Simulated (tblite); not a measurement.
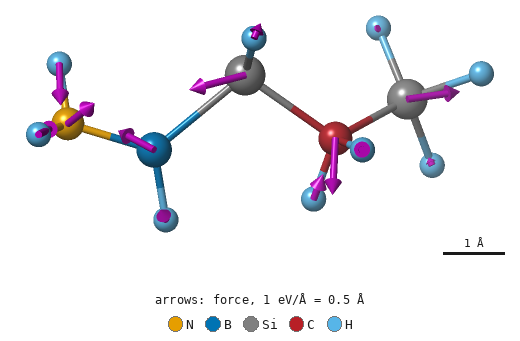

Starting geometry of CH₉BNSi₂ (multiplicity 2) with the computed forces as purple arrows. The picture is a ball-and-stick view, seen at a tilt.

These are results of tblite 0.8.0, GFN2-xTB geometry optimisation, gas phase, not measurements. 

Question: What follows when this structure is relaxed?

Answer: It isn't relaxed: the largest force vector, on a Si atom, is 2.12 eV/Å. The final displacements follow the starting forces only in part (cosine between the two patterns 0.31). An H atom moves most after the best rigid fit: 1.32 Å. Largest moves by element: H 1.32 Å, Si 0.65 Å, N 0.41 Å, C 0.36 Å, B 0.27 Å. Some distances before and after: B–N 1.496 → 1.407 Å, C–Si 1.830 → 1.897 Å, B–Si 1.961 → 1.895 Å, C–Si 1.851 → 1.910 Å. Bond angles that change, for instance: B–Si–H 105.0° → 128.9°, B–Si–C 106.0° → 125.0°, B–N–H 113.6° → 124.1°. Among other motions, groups turn about C–Si by about 50°. The energy falls by 1.450 eV in 123 geometry steps. The run took 0.57 s on 1 thread of Arm Neoverse V2 (shared host).
